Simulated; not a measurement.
# Calculations on CH5BClFO

### Relaxation

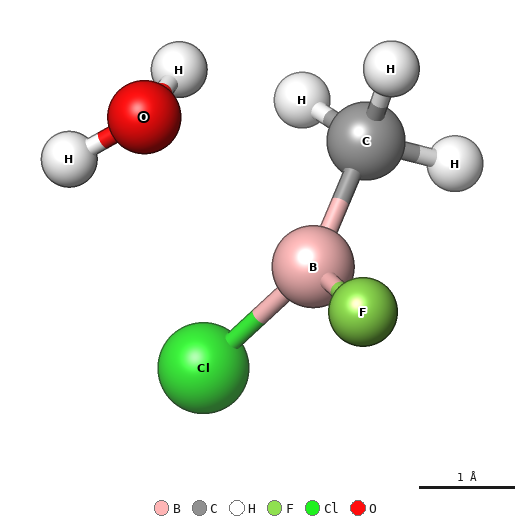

This is the input geometry for a relaxation of CH₅BClFO. The picture is a ball-and-stick view, seen at a tilt.

The run was meant to prepare an end point of a later path (reaction) calculation, from a guessed geometry; whether the relaxed structure still is that end point isn't judged here.

These are results of RKS PBE-D4/def2-mTZVP, not measurements.

Input
```yaml
crystal:
  periodic: [false, false, false]
  atoms:
    - { symbol: B, position_ang: [0.041142, 0.225383, 0.219702] }
    - { symbol: C, position_ang: [0.017364, 0.237514, 1.804945] }
    - { symbol: H, position_ang: [-0.937319, -0.09439, 2.236622] }
    - { symbol: H, position_ang: [0.850675, -0.341004, 2.230398] }
    - { symbol: H, position_ang: [0.159402, 1.274973, 2.155274] }
    - { symbol: F, position_ang: [1.186682, 0.299212, -0.456272] }
    - { symbol: Cl, position_ang: [-1.464205, 0.400646, -0.736357] }
    - { symbol: O, position_ang: [-0.058433, -2.364411, 0.472541] }
    - { symbol: H, position_ang: [-0.884064, -2.503483, -0.030221] }
    - { symbol: H, position_ang: [-0.369844, -2.00084, 1.340071] }
basis:
  gaussian: { orbitals: def2-mTZVP }
hamiltonian:
  xc: pbe
  dispersion: d4
relax:
  f_tol: 0.03
  max_steps: 50
output:
  orbitals: {}
```

Command:
```bash
dft run input.yaml --threads 4 --pin off --max-ram 5120MiB --backend cpu --events-out ev --progress --plain --runs-dir out
```

**Where does the relaxation end?**

Over 27 accepted moves (31 points after the start) the energy falls by 0.257 eV. The largest force component goes from 0.58 to 0.013 eV/Å. The line search rejected the trial steps at points 14, 22, 25, 27 of the run, counted from 0. The forces were under the threshold at step 24 (counted from 0), but the run went on from there. The largest move after the best rigid fit is that of H10, 1.39 Å. By element the largest moves are H 1.39 Å, F 0.56 Å, B 0.52 Å, O 0.49 Å, Cl 0.39 Å, C 0.17 Å. Some distances before and after: B1–O8 2.604 → 1.784 Å, B1–Cl7 1.792 → 1.874 Å, B1–F6 1.332 → 1.375 Å, B1–C2 1.585 → 1.575 Å. Among the angles between lasting bonds that change: C2–B1–Cl7 121.3° → 116.4°, F6–B1–Cl7 116.5° → 112.6°, C2–B1–F6 121.3° → 118.8°. Cost: 39 s on 4 threads of Arm Neoverse V2, on a shared host, peak memory 0.23 GiB.

History of the run:

```json
{"step": "0", "E − E(0), eV": "0.0000", "largest force component, eV/Å": "0.5751", "note": ""}
{"step": "1", "E − E(0), eV": "-0.0120", "largest force component, eV/Å": "1.7408", "note": ""}
{"step": "2", "E − E(0), eV": "-0.0512", "largest force component, eV/Å": "1.2687", "note": ""}
{"step": "3", "E − E(0), eV": "-0.1119", "largest force component, eV/Å": "0.5481", "note": ""}
{"step": "4", "E − E(0), eV": "-0.1639", "largest force component, eV/Å": "0.4181", "note": ""}
{"step": "5", "E − E(0), eV": "-0.1890", "largest force component, eV/Å": "0.5763", "note": ""}
{"step": "6", "E − E(0), eV": "-0.2128", "largest force component, eV/Å": "0.2379", "note": ""}
{"step": "7", "E − E(0), eV": "-0.2162", "largest force component, eV/Å": "0.1107", "note": ""}
{"step": "8", "E − E(0), eV": "-0.2199", "largest force component, eV/Å": "0.1036", "note": ""}
{"step": "9", "E − E(0), eV": "-0.2221", "largest force component, eV/Å": "0.1310", "note": ""}
{"step": "10", "E − E(0), eV": "-0.2232", "largest force component, eV/Å": "0.2464", "note": ""}
{"step": "11", "E − E(0), eV": "-0.2250", "largest force component, eV/Å": "0.1750", "note": ""}
{"step": "12", "E − E(0), eV": "-0.2285", "largest force component, eV/Å": "0.0621", "note": ""}
{"step": "13", "E − E(0), eV": "-0.2307", "largest force component, eV/Å": "0.1624", "note": ""}
{"step": "14", "E − E(0), eV": "-0.2131", "largest force component, eV/Å": "0.9476", "note": "rejected"}
{"step": "16", "E − E(0), eV": "-0.2365", "largest force component, eV/Å": "0.3069", "note": ""}
{"step": "17", "E − E(0), eV": "-0.2401", "largest force component, eV/Å": "0.2500", "note": ""}
{"step": "18", "E − E(0), eV": "-0.2429", "largest force component, eV/Å": "0.1299", "note": ""}
{"step": "19", "E − E(0), eV": "-0.2482", "largest force component, eV/Å": "0.1451", "note": ""}
{"step": "20", "E − E(0), eV": "-0.2502", "largest force component, eV/Å": "0.1277", "note": ""}
{"step": "21", "E − E(0), eV": "-0.2526", "largest force component, eV/Å": "0.0937", "note": ""}
{"step": "22", "E − E(0), eV": "-0.2475", "largest force component, eV/Å": "0.3068", "note": "rejected"}
{"step": "23", "E − E(0), eV": "-0.2541", "largest force component, eV/Å": "0.0452", "note": ""}
{"step": "24", "E − E(0), eV": "-0.2553", "largest force component, eV/Å": "0.0297", "note": ""}
{"step": "25", "E − E(0), eV": "-0.2469", "largest force component, eV/Å": "0.5786", "note": "rejected"}
{"step": "27", "E − E(0), eV": "-0.2558", "largest force component, eV/Å": "0.1753", "note": "rejected"}
{"step": "28", "E − E(0), eV": "-0.2563", "largest force component, eV/Å": "0.0302", "note": ""}
{"step": "29", "E − E(0), eV": "-0.2564", "largest force component, eV/Å": "0.0620", "note": ""}
{"step": "30", "E − E(0), eV": "-0.2565", "largest force component, eV/Å": "0.0310", "note": ""}
{"step": "31", "E − E(0), eV": "-0.2566", "largest force component, eV/Å": "0.0126", "note": ""}
```

The structure at the end:

```xyz
10

B    -0.0692   -0.2198    0.4560
C     0.1059    0.3246    1.9235
H    -0.7666    0.1222    2.5610
H     0.9945   -0.1053    2.4123
H     0.2418    1.4175    1.9020
F     1.0204   -0.2277   -0.3831
Cl   -1.6543    0.2513   -0.4253
O    -0.3315   -1.9775    0.6082
H     0.2477   -2.3553   -0.0886
H    -1.2475   -2.0964    0.2707
```

The end point in the same view:

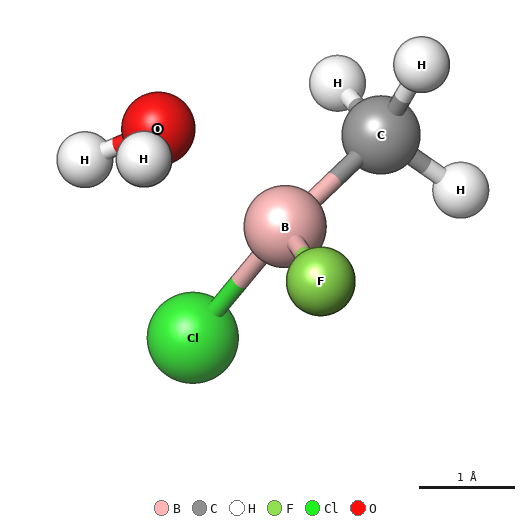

### Relaxation

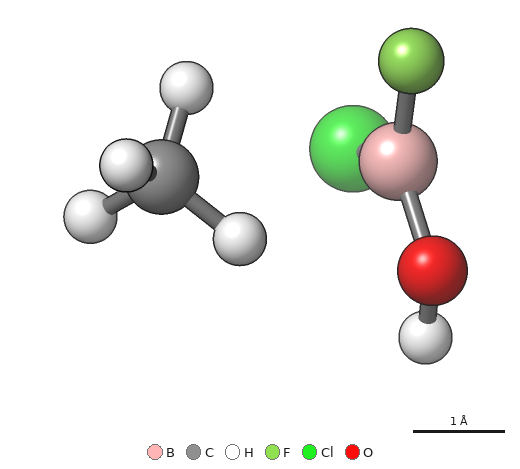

CH$_{5}$BClFO, before the relaxation. The picture is a ball-and-stick view, seen at a tilt.

The run was meant to prepare an end point of a later path (reaction) calculation, from a guessed geometry; whether the relaxed structure still is that end point isn't judged here.

Level of theory: RKS PBE-D4/def2-mTZVP.

Input
```yaml
crystal:
  periodic: [false, false, false]
  atoms:
    - { symbol: B, position_ang: [-0.032541, -0.498566, -0.46059] }
    - { symbol: C, position_ang: [-0.03082, -0.146151, 2.33365] }
    - { symbol: H, position_ang: [-0.999211, -0.069242, 2.848742] }
    - { symbol: H, position_ang: [0.771676, -0.246972, 3.081402] }
    - { symbol: H, position_ang: [0.141612, 0.764789, 1.752252] }
    - { symbol: F, position_ang: [1.102578, 0.192617, -0.483381] }
    - { symbol: Cl, position_ang: [-1.575525, 0.352965, -0.747296] }
    - { symbol: O, position_ang: [0.033032, -1.875766, -0.35994] }
    - { symbol: H, position_ang: [-0.846416, -2.291409, -0.42522] }
    - { symbol: H, position_ang: [-0.022985, -1.048666, 1.697082] }
basis:
  gaussian: { orbitals: def2-mTZVP }
hamiltonian:
  xc: pbe
  dispersion: d4
relax:
  f_tol: 0.03
  max_steps: 50
output:
  orbitals: {}
```

Launched with:
```bash
dft run input.yaml --threads 4 --pin off --max-ram 5120MiB --backend cpu --events-out ev --progress --plain --runs-dir out
```

Question: Predict the outcome.

Answer: After 15 accepted moves (18 points after the start) the energy has fallen by 4.48 kcal/mol. Largest force component: 0.88 eV/Å at the start, 0.029 eV/Å at the end. The line search rejected the trial steps at points 10, 15, 17 of the run, counted from 0. The forces were under the threshold at step 6 (counted from 0), but the run went on from there. H4 moves most after the best rigid fit: 0.79 Å. By element the largest moves are H 0.79 Å, F 0.43 Å, B 0.37 Å, C 0.31 Å, O 0.30 Å, Cl 0.24 Å. Some distances before and after: B1–O8 1.382 → 1.355 Å, C2–H10 1.104 → 1.097 Å. Among the angles between lasting bonds that change: H5–C2–H10 111.9° → 109.5°. The run took 22 s on 4 threads of Arm Neoverse V2 (shared host), peak memory 0.22 GiB.

Final geometry:

```xyz
10

B    -0.1664   -0.5253   -0.8032
C     0.0948   -0.1326    2.6186
H    -0.9884   -0.0621    2.4636
H     0.3146   -0.0463    3.6890
H     0.5957    0.6799    2.0787
F     0.9463    0.2009   -0.8865
Cl   -1.7402    0.3034   -0.9191
O    -0.0570   -1.8674   -0.6511
H    -0.9194   -2.3186   -0.6033
H     0.4614   -1.0984    2.2500
```

After the run, drawn alike:

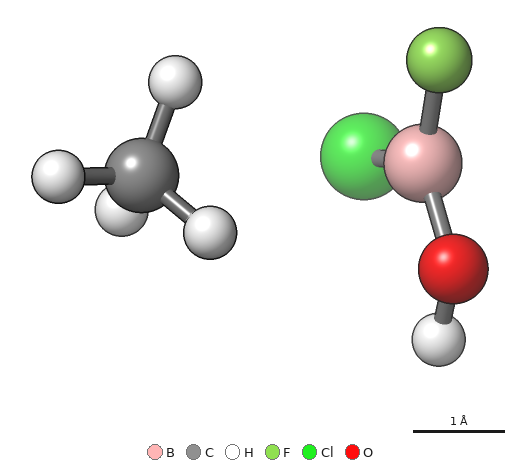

Limits of the set-up: the start holds two separate molecules, 2.2 Å apart at their closest, whose relative position is a soft coordinate.

### Path

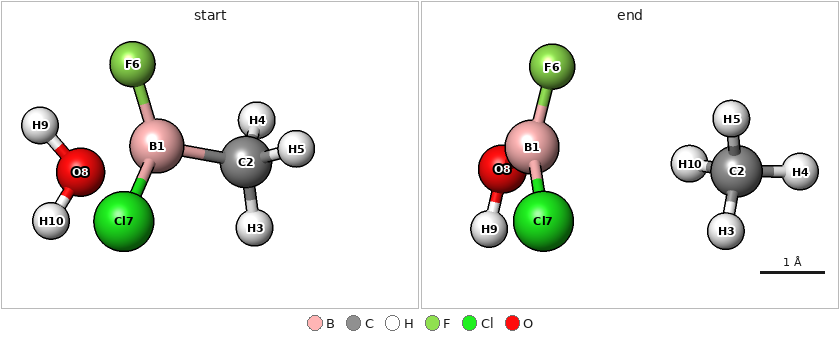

The two relaxed end points of a path for CH5BClFO. Style: ball-and-stick. Shown from a free direction.

Computed with RKS PBE-D4/def2-mTZVP.

Settings: 9 movable images; climbing image; force threshold 0.05 eV/Å; iteration limit 60.

Start:
```xyz
10

B    -0.1139   -0.2161    0.4529
C     0.1338    0.3353    1.9073
H    -0.6829    0.0906    2.6015
H     1.0730   -0.0517    2.3333
H     0.2153    1.4334    1.8808
F     0.9156   -0.1711   -0.4579
Cl   -1.7758    0.1786   -0.3175
O    -0.2807   -1.9845    0.6158
H     0.2676   -2.3336   -0.1200
H    -1.2106   -2.1472    0.3405
```

End:
```xyz
10

B    -0.3070   -0.7042   -0.7824
C     0.2129    0.0521    2.5476
H    -0.8816    0.0515    2.4827
H     0.5152    0.2593    3.5807
H     0.6186    0.8288    1.8882
F     0.7501    0.0647   -1.0348
Cl   -1.9312    0.0277   -0.8398
O    -0.1063   -2.0163   -0.5092
H    -0.9336   -2.5030   -0.3412
H     0.6042   -0.9269    2.2449
```

Question: Predict the minimum-energy path and its barrier.

Answer: The highest point, image 4, lies 29.2 kcal/mol above the start and 52.1 kcal/mol above the end; the end is at −22.9 kcal/mol relative to the start. Breaking: B1–C2 (1.57 → 1.79 at the top → 3.45 Å), O8–H10 (0.98 → 1.28 at the top → 3.05 Å). Forming: B1–O8 (1.78 → 1.55 at the top → 1.36 Å), C2–H10 (3.23 → 1.39 at the top → 1.10 Å). The band converged in 28 iterations, with a climbing image at the top. At the top, the vibrational analysis gives one imaginary mode (1286i cm⁻¹), as a transition state must have.

Energies of the converged images:

```csv
image,path (Å),E (kcal/mol)
0,0.00,0.0
1,0.77,0.4
2,1.53,0.8
3,2.30,4.3
4,3.06,29.2
5,3.77,-3.5
6,4.48,-19.3
7,5.18,-22.5
8,5.89,-22.7
9,6.60,-22.8
10,7.30,-22.9
```

The geometry at the top of the path:

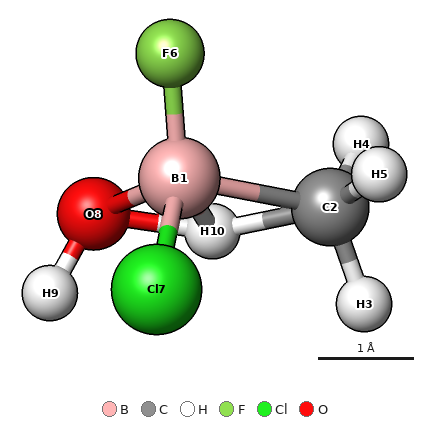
